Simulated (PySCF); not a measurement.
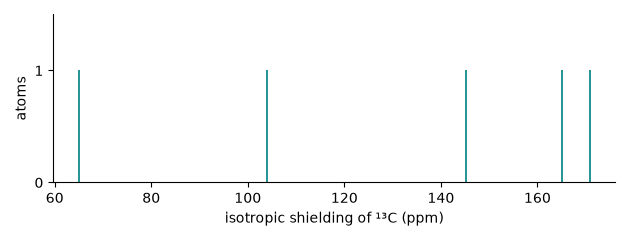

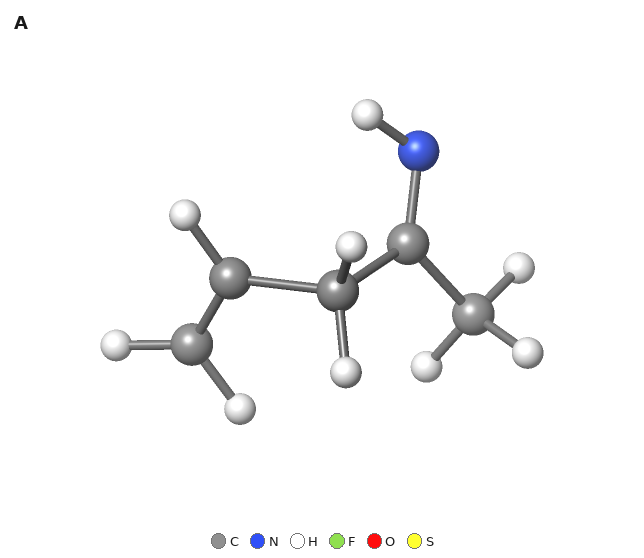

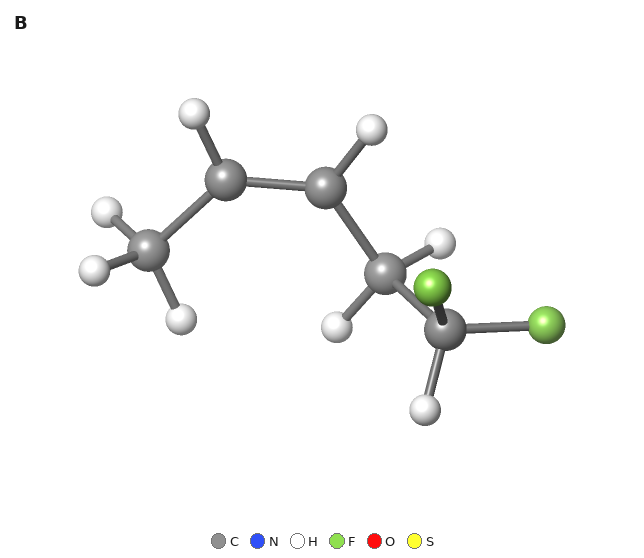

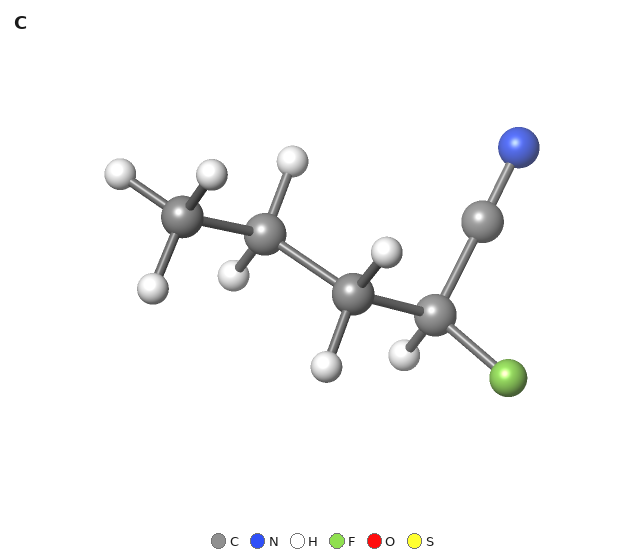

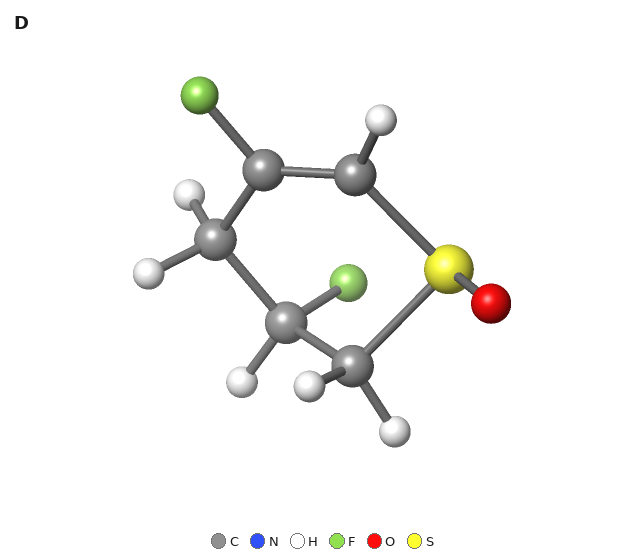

The sticks are computed shieldings of one of the molecules, for one fixed geometry (GFN2-xTB) with near-equal lines merged to their mean. Low shielding means a high chemical shift. Method: GIAO PBE0/pcSseg-1 NMR shielding, non-relativistic, gas phase (PySCF 2.14.0).

Match the spectrum to a structure.

Answer. C, `CCC[C@H](F)C#N`. Its 5 C atoms give lines at 65.0, 103.9, 145.1, 165.2, 170.8 ppm.

Cost: 4 timed runs behind this (PBE0/pcSseg-1 NMR shielding; inputs of 15 atoms) needed 8.2 to 23 s of wall time each, on one thread of various AMD EPYC, Arm Neoverse and Intel Xeon processors. The hosts were shared with other jobs.
